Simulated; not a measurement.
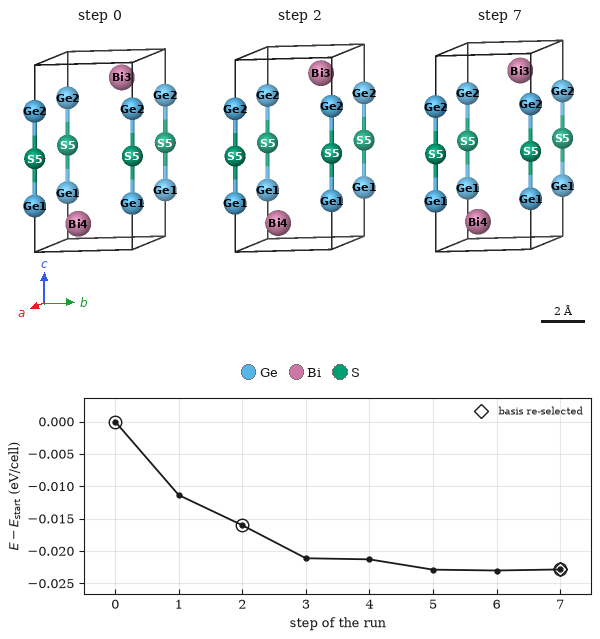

Frames of a relaxation of crystalline Ge2Bi2S (a generated structure, set up in P-3m1), marked on the history of the run. The picture is a ball-and-stick view of the cell of the calculation, seen slightly off an axis.

All numbers below come from an electronic-structure code, DFT PBE, scalar-relativistic, plane waves, PAW. Set-up: plane-wave cutoff 420 eV; k-point mesh 12 × 12 × 4; occupations gaussian; smearing width 0.1 eV; no spin polarisation; cell and atoms relaxed; force threshold 0.01 eV/Å; at most 80 steps.

**What happens along the run?**

The largest moves relative to the cell, 0.11 Å, are those of Ge1 and Ge2. Ge2 goes along −c. Largest moves by element: Ge 0.11 Å, Bi 0.04 Å. S stays in place. Cell: a = b 4.650 → 4.521 Å (−2.8 %), c 8.844 → 9.257 Å (+4.7 %). Volume −1.1 %. The space group stays P-3m1 (No. 164). After 6 accepted moves (7 points after the start) the energy has fallen by 22.8 meV per cell of the calculation. Largest force component: 0.13 eV/Å at the start, 0.00068 eV/Å at the end. The pressure goes from 0.09 to 0.00 GPa. The SCF was repeated once at an unchanged geometry on a basis and grid sized afresh for the cell, which shifted the energy by 0.2 meV per cell of the calculation at most. Energy changes below include the shifts from bases selected anew. From step 0 to 2: Ge atoms move most (0.06 Å), volume +0.2 %, energy −16.0 meV per cell of the calculation. From step 2 to 7: Ge atoms move most (0.04 Å), volume −1.2 %, energy −6.8 meV per cell of the calculation.

```
step  E − E(0), meV/atom  largest force component, eV/Å  pressure, GPa  volume, Å³/atom                      note
   0                0.00                         0.1258           0.09           33.124                          
   1               -2.27                         0.0614          -0.18           33.275                          
   2               -3.20                         0.0546          -0.17           33.182                          
   3               -4.22                         0.0407           0.24           32.465                          
   4               -4.26                         0.0108          -0.19           32.854                          
   5               -4.58                         0.0214           0.00           32.787                          
   6               -4.60                         0.0006           0.00           32.770                          
   7               -4.57                         0.0007           0.00           32.770  same geometry, new basis
```

Timing: the PBE cell relaxation behind this (5 atoms in its input) took 1.8 min (wall time) on one thread of Intel Xeon 6975P-C (Granite Rapids), with a peak memory of 0.67 GiB. Launch command: `dft run input.yaml --threads 1 --pin off --max-ram 2560MiB --backend cpu --events-out ev --progress --plain --runs-dir out`. The host was shared with other jobs. The program was a development build.
